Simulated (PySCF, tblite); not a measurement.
# C₃H₃F₃O₂: Lewis adducts, part 2 of 3

tblite 0.8.0 and PySCF 2.14.0. Atoms count from 0. The steps go on from the part before.

### Step 8. Geometry optimisation with GFN2-xTB

This step treats C₃H₄F₃O₂−, `[O-][C@H](O)CC(F)(F)F`.

The job: settings as JSON, then the geometry in Å.

```
{"job": {"kind": "relax", "xc": "GFN2-xTB", "basis": "xTB"}, "charge": -1, "multiplicity": 1}
O      1.698400    -0.772500    -0.373200
C      0.999900    -0.233200     0.452100
O      1.471100     0.030300     1.710700
C     -0.432500     0.196100     0.310400
C     -0.976800     0.084200    -1.064100
F     -0.283400     0.827600    -1.942700
F     -2.236800     0.547700    -1.105600
F     -0.984600    -1.155200    -1.523600
H      2.381500    -0.272900     1.761500
H     -0.556200     1.213700     0.689300
H     -1.057900    -0.451300     0.980700
H      1.469000     0.663700     0.068400
```

The program printed:

```text
step      E/eV     max force
  0    -839.95168   14.119
  1    -842.28977    5.437
  2    -842.99109    3.373
  3    -843.46885    3.185
  4    -843.56542    1.047
  5    -843.62549    0.995
  6    -843.66802    0.506
  7    -843.67762    0.385
  8    -843.69850    0.593
  9    -843.71378    0.715
 10    -843.73449    0.464
 11    -843.74367    0.242
 12    -843.75055    0.213
 13    -843.75514    0.309
 14    -843.76137    0.277
 15    -843.76678    0.234
 16    -843.77144    0.200
 17    -843.77625    0.269
 18    -843.78249    0.321
 19    -843.79061    0.255
 20    -843.79807    0.376
 21    -843.80102    0.633
 22    -843.80958    0.321
 23    -843.81378    0.211
 24    -843.81775    0.219
 25    -843.82396    0.347
 26    -843.82730    0.146
 27    -843.83119    0.175
 28    -843.83372    0.095
 29    -843.83488    0.185
 30    -843.83648    0.128
 31    -843.83830    0.137
 32    -843.83991    0.120
 33    -843.84106    0.119
 34    -843.84227    0.083
 35    -843.84278    0.198
 36    -843.84355    0.051
 37    -843.84383    0.049
 38    -843.84432    0.045
 39    -843.84461    0.047
 40    -843.84497    0.047
 41    -843.84517    0.040
 42    -843.84535    0.035
 43    -843.84550    0.031
 44    -843.84566    0.031
 45    -843.84582    0.039
 46    -843.84602    0.044
 47    -843.84628    0.057
 48    -843.84660    0.071
 49    -843.84694    0.071
 50    -843.84727    0.056
 51    -843.84756    0.052
 52    -843.84788    0.050
 53    -843.84831    0.065
 54    -843.84882    0.083
 55    -843.84936    0.073
 56    -843.84984    0.057
 57    -843.85023    0.056
 58    -843.85056    0.065
 59    -843.85094    0.068
 60    -843.85146    0.057
 61    -843.85180    0.045
 62    -843.85198    0.034
 63    -843.85210    0.040
 64    -843.85222    0.028
 65    -843.85237    0.040
 66    -843.85254    0.047
 67    -843.85275    0.050
 68    -843.85304    0.055
 69    -843.85340    0.047
 70    -843.85370    0.049
 71    -843.85386    0.046
 72    -843.85396    0.034
 73    -843.85405    0.026
 74    -843.85421    0.023
 75    -843.85429    0.026
 76    -843.85437    0.024
 77    -843.85443    0.017
 78    -843.85446    0.014
 79    -843.85448    0.011
 80    -843.85448    0.008
```

Hardware: 1 thread of Arm Neoverse V1, shared host.

Step by step: (not every step is listed)

| step | energy from step 0 (eV) | largest force (eV/Å) |
| --- | --- | --- |
| 0 | 0.0000 | 14.1194 |
| 1 | -2.3381 | 5.4371 |
| 2 | -3.0394 | 3.3733 |
| 3 | -3.5172 | 3.1849 |
| 4 | -3.6137 | 1.0468 |
| 5 | -3.6738 | 0.9948 |
| 6 | -3.7163 | 0.5065 |
| 7 | -3.7259 | 0.3852 |
| 8 | -3.7468 | 0.5927 |
| 14 | -3.8097 | 0.2775 |
| 20 | -3.8464 | 0.3762 |
| 26 | -3.8756 | 0.1457 |
| 32 | -3.8882 | 0.1196 |
| 38 | -3.8926 | 0.0453 |
| 44 | -3.8940 | 0.0313 |
| 50 | -3.8956 | 0.0558 |
| 56 | -3.8982 | 0.0567 |
| 62 | -3.9003 | 0.0337 |
| 68 | -3.9014 | 0.0551 |
| 74 | -3.9025 | 0.0226 |
| 75 | -3.9026 | 0.0264 |
| 76 | -3.9027 | 0.0239 |
| 77 | -3.9027 | 0.0170 |
| 78 | -3.9028 | 0.0142 |
| 79 | -3.9028 | 0.0110 |
| 80 | -3.9028 | 0.0081 |

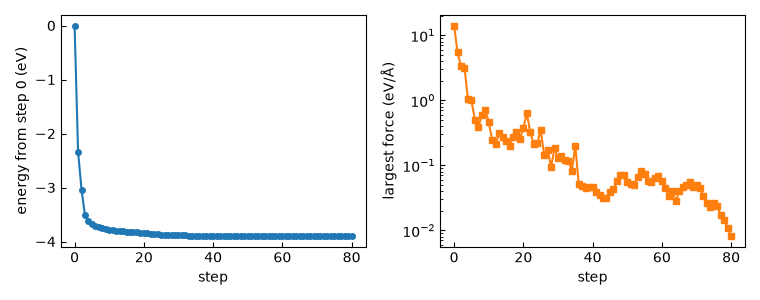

Energy and largest force along the relaxation.

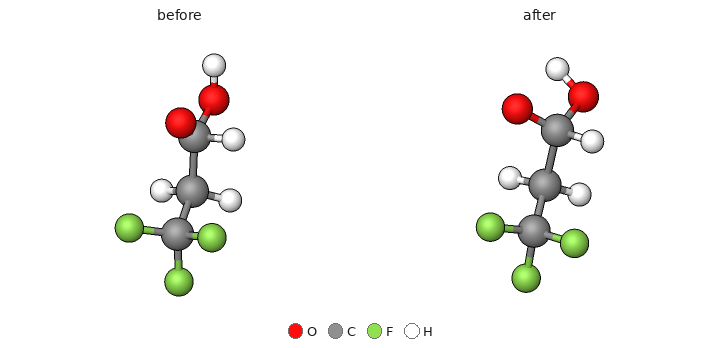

The geometry before (left) and after (right).

Distances of close pairs at the start and the end, largest changes first:

| bond | before (Å) | after (Å) | change (Å) |
| --- | --- | --- | --- |
| C1–C3 | 1.502 | 1.637 | +0.135 |
| C1–O2 | 1.370 | 1.485 | +0.116 |
| O0–C1 | 1.208 | 1.261 | +0.053 |
| C1–H11 | 1.082 | 1.132 | +0.050 |
| C4–F6 | 1.343 | 1.387 | +0.044 |
| C3–H10 | 1.122 | 1.089 | -0.033 |
| C4–F7 | 1.322 | 1.337 | +0.015 |
| C4–F5 | 1.344 | 1.349 | +0.006 |

The next job starts from the end point, and lists it.

### Step 9. Harmonic vibrations with GFN2-xTB

The job: settings as JSON, then the geometry in Å.

```
{"job": {"kind": "ir", "xc": "GFN2-xTB", "basis": "xTB"}, "charge": -1, "multiplicity": 1}
O      1.618841    -1.238644    -0.001455
C      1.238165    -0.068913     0.277993
O      1.634083     0.389384     1.634179
C     -0.384635     0.144171     0.317947
C     -0.983490     0.151895    -1.040598
F     -0.513788     1.124500    -1.849196
F     -2.348404     0.398024    -1.011921
F     -0.884310    -0.988863    -1.730127
H      1.923482    -0.426470     2.058020
H     -0.600171     1.095898     0.801684
H     -0.813863    -0.680826     0.884887
H      1.605808     0.777983    -0.377463
```

The program printed:

```text
mode    cm-1     km/mol
  1      34.8      4.17
  2      75.9      2.54
  3     132.7      4.33
  4     253.0     71.03
  5     274.9     13.40
  6     308.4      2.60
  7     333.1      4.78
  8     445.8      9.33
  9     474.7     11.01
 10     509.7     25.45
 11     523.5     15.21
 12     591.2     32.58
 13     725.2    424.53
 14     807.5    162.30
 15     833.5      4.01
 16     909.5     49.72
 17     919.4    444.32
 18     990.7    160.92
 19    1117.4     43.45
 20    1165.1    161.08
 21    1181.6     17.77
 22    1222.5    211.53
 23    1288.9     76.12
 24    1332.4     17.97
 25    1430.5     11.14
 26    1445.5    632.83
 27    2445.2    389.87
 28    3001.2     27.06
 29    3011.2     38.31
 30    3556.7      6.65
ZPE 187.467  H(298)-E 212.208  G(298)-E 100.503 kJ/mol  S 374.66 J/(mol K)
```

Hardware: 1 thread of Arm Neoverse V1, shared host.

The strongest bands and the atoms that carry them (share of the mass-weighted mode):

| cm⁻¹ | km/mol | atoms |
| --- | --- | --- |
| 725 | 424.5 | C1 49 %, C3 18 %, O2 14 % |
| 808 | 162.3 | C1 31 %, C3 21 %, O2 13 %, F6 12 % |
| 919 | 444.3 | C4 66 % |
| 991 | 160.9 | H9 29 %, C4 25 %, H10 19 % |
| 1165 | 161.1 | C4 42 %, H9 25 %, H10 19 % |
| 1222 | 211.5 | C4 64 %, C3 16 % |
| 1446 | 632.8 | C1 55 %, O0 27 % |
| 2445 | 389.9 | H11 95 % |

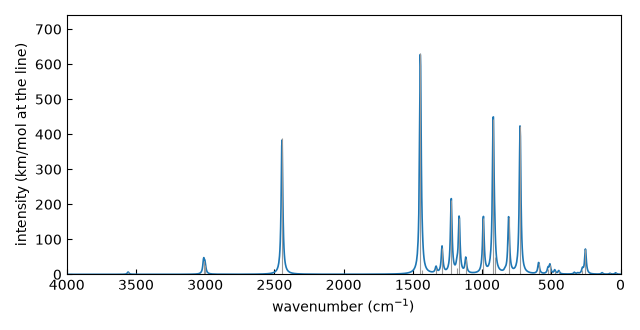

The infrared spectrum from these modes, unscaled. Lines are broadened to a width of 14 cm⁻¹ (Lorentzian).

### Step 10. Optimising the geometry at PBE0-D3(BJ)/ma-def2-SVP

This step treats C₃H₄F₃O₂−, `[O-][C@H](O)CC(F)(F)F`.

Settings changed since step 9:

```diff
@@ -1,2 +1,2 @@
-{"job": {"kind": "ir", "xc": "GFN2-xTB", "basis": "xTB"}, "charge": -1, "multiplicity": 1}
+{"job": {"xc": "PBE0", "basis": "ma-def2-SVP", "d3": "d3bj", "grid": 1, "kind": "geom"}, "charge": -1, "multiplicity": 1}
 O      1.618841    -1.238644    -0.001455
```

The program printed:

```text
step   0  E = -565.77776791  max force = 0.023198
step   1  E = -565.78043316  max force = 0.015903
step   2  E = -565.78098907  max force = 0.004872
step   3  E = -565.78107858  max force = 0.001836
step   4  E = -565.78109178  max force = 0.000604
step   5  E = -565.78109520  max force = 0.000870
step   6  E = -565.78109356  max force = 0.001785
step   7  E = -565.78110074  max force = 0.001608
step   8  E = -565.78111727  max force = 0.000550
step   9  E = -565.78112414  max force = 0.000579
step  10  E = -565.78113108  max force = 0.000583
step  11  E = -565.78113890  max force = 0.000704
step  12  E = -565.78114604  max force = 0.000663
step  13  E = -565.78115652  max force = 0.000605
step  14  E = -565.78115857  max force = 0.000516
step  15  E = -565.78115920  max force = 0.000260
optimisation converged
```

Run time: 2.9 min. Hardware: 1 thread of Arm Neoverse V1, shared host; peak memory 0.71 GiB.

Along the way:

| step | energy from step 0 (eV) | largest force component (eV/Å) |
| --- | --- | --- |
| 0 | 0.0000 | 1.1929 |
| 1 | -0.0725 | 0.8178 |
| 2 | -0.0877 | 0.2505 |
| 3 | -0.0901 | 0.0944 |
| 4 | -0.0904 | 0.0311 |
| 5 | -0.0905 | 0.0447 |
| 6 | -0.0905 | 0.0918 |
| 7 | -0.0907 | 0.0827 |
| 8 | -0.0911 | 0.0283 |
| 9 | -0.0913 | 0.0298 |
| 10 | -0.0915 | 0.0300 |
| 11 | -0.0917 | 0.0362 |
| 12 | -0.0919 | 0.0341 |
| 13 | -0.0922 | 0.0311 |
| 14 | -0.0923 | 0.0265 |
| 15 | -0.0923 | 0.0134 |

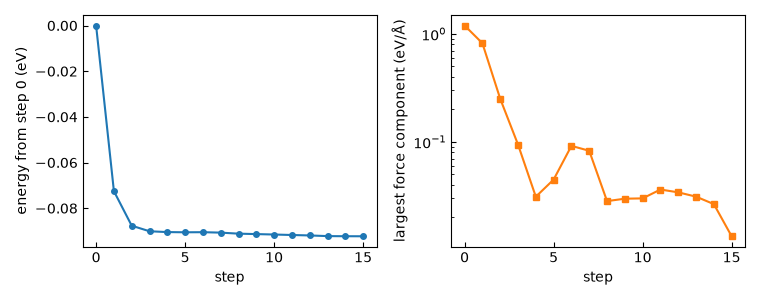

Energy and largest force along the relaxation.

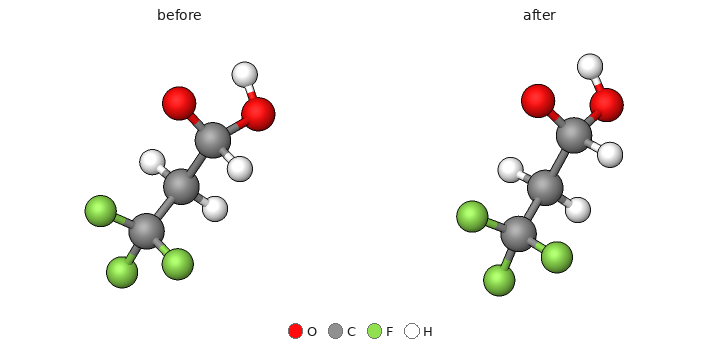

The geometry before (left) and after (right).

Close pairs (by a distance rule), those that changed most:

| bond | before (Å) | after (Å) | change (Å) |
| --- | --- | --- | --- |
| C1–C3 | 1.637 | 1.566 | -0.071 |
| O0–C1 | 1.261 | 1.293 | +0.031 |
| C4–F6 | 1.387 | 1.371 | -0.016 |
| C3–H9 | 1.089 | 1.101 | +0.012 |
| C3–H10 | 1.089 | 1.101 | +0.011 |
| C3–C4 | 1.485 | 1.495 | +0.010 |
| C1–O2 | 1.485 | 1.488 | +0.002 |
| O2–H8 | 0.964 | 0.966 | +0.002 |

The next job starts from the end point, and lists it.

| at the end point | value |
| --- | --- |
| point group (found at 0.08 Å tolerance) | C1 |
| rotational constants (GHz, main isotopes) | 3.748, 1.241, 1.141 |

### Step 11. Harmonic vibrations (C₃H₄F₃O₂−): PBE0-D3(BJ)/ma-def2-SVP

The job: settings as JSON, then the geometry in Å.

```
{"job": {"xc": "PBE0", "basis": "ma-def2-SVP", "d3": "d3bj", "grid": 2, "kind": "hessian"}, "charge": -1, "multiplicity": 1}
O      1.500954    -1.332832     0.057386
C      1.130984    -0.156316     0.444853
O      1.301188     0.032594     1.910579
C     -0.385062     0.176554     0.235685
C     -0.818694     0.340490    -1.185406
F     -0.120844     1.291381    -1.843812
F     -2.125895     0.746655    -1.263611
F     -0.748589    -0.768603    -1.926793
H      1.671152    -0.834526     2.120126
H     -0.643188     1.113937     0.753159
H     -0.969821    -0.645016     0.676421
H      1.708435     0.713421     0.005692
```

The program printed:

```text
coarse grid: 11168 points
cycle   1  E = -565.3786584535  dE =  1.147e+00  |g| = 1.262e+00  |ddm| = 3.898e+00
cycle   2  E = -563.2098574982  dE =  2.169e+00  |g| = 3.001e+00  |ddm| = 5.879e+01
cycle   3  E = -565.5653318367  dE = -2.355e+00  |g| = 7.783e-01  |ddm| = 5.848e+01
cycle   4  E = -565.6890119399  dE = -1.237e-01  |g| = 1.394e-01  |ddm| = 1.294e+00
cycle   5  E = -565.6915278855  dE = -2.516e-03  |g| = 9.335e-02  |ddm| = 4.124e-01
cycle   6  E = -565.6931382732  dE = -1.610e-03  |g| = 2.196e-02  |ddm| = 1.303e-01
cycle   7  E = -565.6932228290  dE = -8.456e-05  |g| = 6.543e-03  |ddm| = 4.383e-02
cycle   8  E = -565.6932300618  dE = -7.233e-06  |g| = 1.707e-03  |ddm| = 9.490e-03
final grid: 112344 points
cycle   9  E = -565.7811438456  dE = -2.745e-05  |g| = 1.212e-02  |ddm| = 7.034e-02
cycle  10  E = -565.7811015157  dE =  4.233e-05  |g| = 1.939e-02  |ddm| = 4.259e-02
cycle  11  E = -565.7811707040  dE = -6.919e-05  |g| = 1.546e-03  |ddm| = 3.179e-02
cycle  12  E = -565.7811711641  dE = -4.602e-07  |g| = 3.142e-04  |ddm| = 3.525e-03
cycle  13  E = -565.7811711797  dE = -1.555e-08  |g| = 1.291e-04  |ddm| = 6.730e-04
cycle  14  E = -565.7811711830  dE = -3.340e-09  |g| = 3.237e-05  |ddm| = 2.087e-04
cycle  15  E = -565.7811711832  dE = -1.794e-10  |g| = 9.123e-06  |ddm| = 6.661e-05
cycle  16  E = -565.7811711832  dE = -1.432e-11  |g| = 1.787e-06  |ddm| = 1.841e-05
converged SCF energy = -565.7811711832

mode    cm-1
  1      45.6
  2     109.0
  3     155.4
  4     275.2
  5     308.5
  6     333.5
  7     372.8
  8     488.3
  9     527.3
 10     543.1
 11     577.1
 12     667.1
 13     824.9
 14     872.2
 15     874.9
 16     989.1
 17    1080.8
 18    1092.8
 19    1166.5
 20    1245.2
 21    1278.0
 22    1306.5
 23    1326.2
 24    1340.3
 25    1428.7
 26    1474.2
 27    2717.9
 28    3081.1
 29    3154.8
 30    3839.7
ZPE 200.356  H(298)-E 223.596  G(298)-E 114.788 kJ/mol  S 364.94 J/(mol K)
```

Run time: 9.6 min. Hardware: 1 thread of Arm Neoverse V1, shared host; peak memory 2.3 GiB.

Zero-point energy 200.36 kJ/mol (xTB gave 187.47).

### Step 12. Single point (C3H4F3O2−): wB97X-D3(BJ)/ma-def2-SVP

Geometry: PBE0-D3(BJ)/ma-def2-SVP.

Settings changed since step 11:

```diff
@@ -1,2 +1,2 @@
-{"job": {"xc": "PBE0", "basis": "ma-def2-SVP", "d3": "d3bj", "grid": 2, "kind": "hessian"}, "charge": -1, "multiplicity": 1}
+{"job": {"kind": "sp", "xc": "wB97X", "basis": "ma-def2-SVP", "d3": "d3bj", "grid": 2}, "charge": -1, "multiplicity": 1}
 O      1.500954    -1.332832     0.057386
```

The program printed:

```text
coarse grid: 11168 points
cycle   1  E = -565.9920684560  dE =  1.278e+00  |g| = 1.337e+00  |ddm| = 3.765e+00
cycle   2  E = -565.9005893781  dE =  9.148e-02  |g| = 1.590e+00  |ddm| = 4.734e+00
cycle   3  E = -566.3435319796  dE = -4.429e-01  |g| = 1.391e-01  |ddm| = 3.161e+00
cycle   4  E = -566.3465126864  dE = -2.981e-03  |g| = 6.988e-02  |ddm| = 2.596e-01
cycle   5  E = -566.3474376488  dE = -9.250e-04  |g| = 1.544e-02  |ddm| = 1.112e-01
cycle   6  E = -566.3474885847  dE = -5.094e-05  |g| = 3.615e-03  |ddm| = 3.011e-02
cycle   7  E = -566.3474927378  dE = -4.153e-06  |g| = 1.139e-03  |ddm| = 1.307e-02
final grid: 112344 points
cycle   8  E = -566.4487192919  dE = -3.678e-05  |g| = 8.344e-03  |ddm| = 4.429e-02
cycle   9  E = -566.4487181219  dE =  1.170e-06  |g| = 8.938e-03  |ddm| = 1.612e-02
cycle  10  E = -566.4487316412  dE = -1.352e-05  |g| = 4.417e-04  |ddm| = 9.613e-03
cycle  11  E = -566.4487316741  dE = -3.282e-08  |g| = 3.091e-04  |ddm| = 8.538e-04
cycle  12  E = -566.4487316927  dE = -1.868e-08  |g| = 8.090e-05  |ddm| = 7.122e-04
cycle  13  E = -566.4487316943  dE = -1.503e-09  |g| = 1.801e-05  |ddm| = 1.665e-04
converged SCF energy = -566.4487316943
```

It took 14 s on 1 thread of Arm Neoverse V1, shared host; peak memory 0.87 GiB.

### Step 13. Single point (C₃H₄F₃O₂−): wB97X-D3(BJ)/ma-def2-SVP in dichloromethane

Geometry: PBE0-D3(BJ)/ma-def2-SVP.

Settings changed since step 12:

```diff
@@ -1,2 +1,2 @@
-{"job": {"kind": "sp", "xc": "wB97X", "basis": "ma-def2-SVP", "d3": "d3bj", "grid": 2}, "charge": -1, "multiplicity": 1}
+{"job": {"kind": "sp", "xc": "wB97X", "basis": "ma-def2-SVP", "d3": "d3bj", "grid": 2, "solvent": "dichloromethane"}, "charge": -1, "multiplicity": 1}
 O      1.500954    -1.332832     0.057386
```

The program printed:

```text
final grid: 112344 points
cycle   1  E = -566.5354303523  dE = -2.059e-03  |g| = 3.348e-02  |ddm| = 7.014e-01
cycle   2  E = -566.5355718926  dE = -1.415e-04  |g| = 3.380e-02  |ddm| = 1.592e-01
cycle   3  E = -566.5357859927  dE = -2.141e-04  |g| = 5.132e-03  |ddm| = 5.634e-02
cycle   4  E = -566.5358010305  dE = -1.504e-05  |g| = 2.616e-03  |ddm| = 4.648e-02
cycle   5  E = -566.5358034756  dE = -2.445e-06  |g| = 7.086e-04  |ddm| = 1.564e-02
cycle   6  E = -566.5358036483  dE = -1.727e-07  |g| = 2.424e-04  |ddm| = 3.453e-03
cycle   7  E = -566.5358036754  dE = -2.707e-08  |g| = 7.626e-05  |ddm| = 1.241e-03
cycle   8  E = -566.5358036800  dE = -4.576e-09  |g| = 1.831e-05  |ddm| = 7.009e-04
converged SCF energy = -566.5358036800
```

It took 9.2 s on 1 thread of Arm Neoverse V1, shared host; peak memory 0.95 GiB.

### Step 14. Single point (C₃H₃F₃O₂): wB97X-D3(BJ)/ma-def2-SVP in dichloromethane

Geometry: PBE0-D3(BJ)/ma-def2-SVP.

The job: settings as JSON, then the geometry in Å.

```
{"job": {"kind": "sp", "xc": "wB97X", "basis": "ma-def2-SVP", "d3": "d3bj", "grid": 2, "solvent": "dichloromethane"}, "charge": 0, "multiplicity": 1}
O      1.682182    -0.766429    -0.367884
C      1.010610    -0.241860     0.475079
O      1.453620     0.037911     1.707467
C     -0.430050     0.181503     0.331001
C     -0.973542     0.088012    -1.075428
F     -0.272428     0.829280    -1.933918
F     -2.237182     0.541839    -1.094563
F     -0.996053    -1.164233    -1.528619
H      2.372533    -0.266019     1.762767
H     -0.546868     1.216415     0.683957
H     -1.050956    -0.447343     0.987612
```

The program printed:

```text
final grid: 106968 points
cycle   1  E = -565.8404685514  dE = -1.170e-03  |g| = 3.204e-02  |ddm| = 2.939e-01
cycle   2  E = -565.8404728469  dE = -4.296e-06  |g| = 3.595e-02  |ddm| = 6.812e-02
cycle   3  E = -565.8407048478  dE = -2.320e-04  |g| = 4.218e-03  |ddm| = 3.234e-02
cycle   4  E = -565.8407115924  dE = -6.745e-06  |g| = 1.861e-03  |ddm| = 1.298e-02
cycle   5  E = -565.8407124834  dE = -8.910e-07  |g| = 5.577e-04  |ddm| = 3.339e-03
cycle   6  E = -565.8407125731  dE = -8.977e-08  |g| = 1.024e-04  |ddm| = 1.155e-03
cycle   7  E = -565.8407125806  dE = -7.469e-09  |g| = 4.120e-05  |ddm| = 6.097e-04
converged SCF energy = -565.8407125806
```

Wall time 7.5 s (1 thread of Arm Neoverse V1, shared host); peak memory 0.89 GiB.

[end of part 2 of 3]
